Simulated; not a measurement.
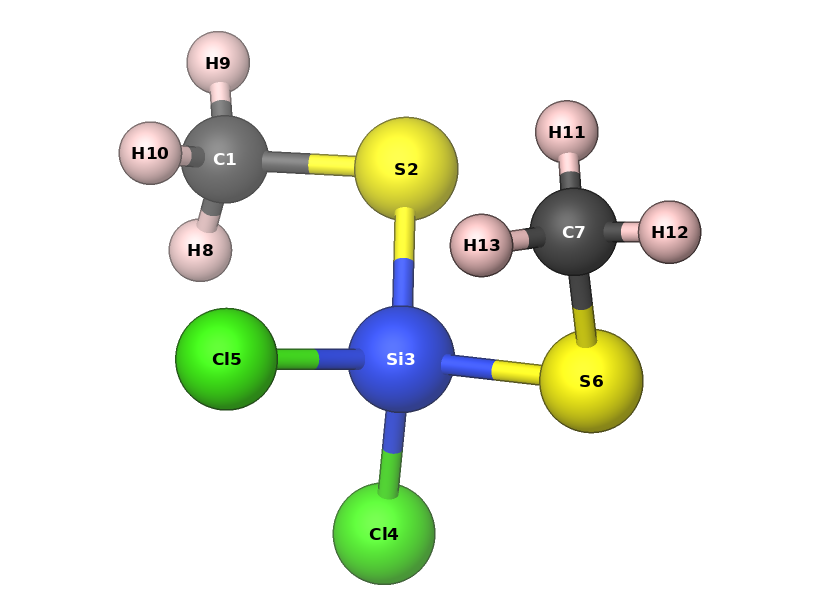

(Drawn from a calculation with the program.)

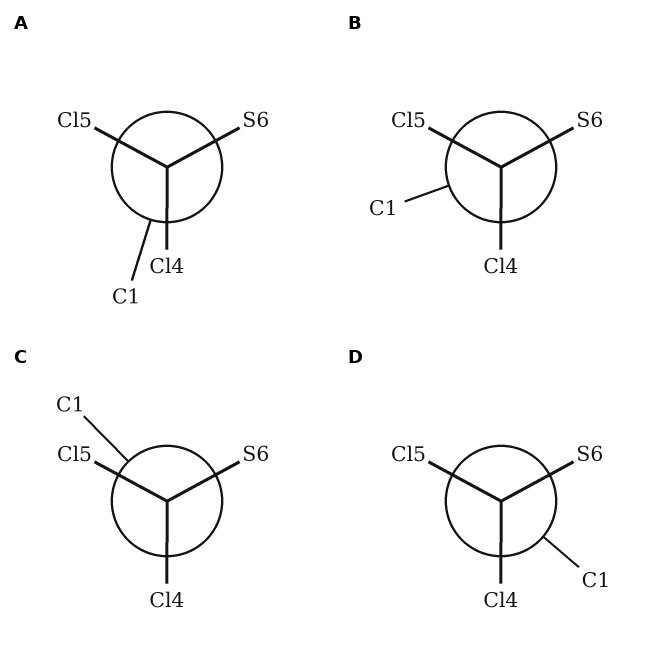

Distant atoms are faded towards the background colour. Bonds that would overlap in a projection are set slightly apart. Charge +1, doublet. Geometry: the geometry of the neutral molecule.

### Which Newman projection shows the view along Si3–S2, with Si3 in front?

B. The torsion angle Cl4–Si3–S2–C1 is 70°, synclinal (gauche).

Time and hardware: the PBE-D4/def2-TZVPP run behind this (13 atoms in its input) took 15 s of wall time on one NVIDIA H100 GPU, with 2 threads of AMD EPYC 7R13. The host and GPU were shared with other jobs. The program was a development build.
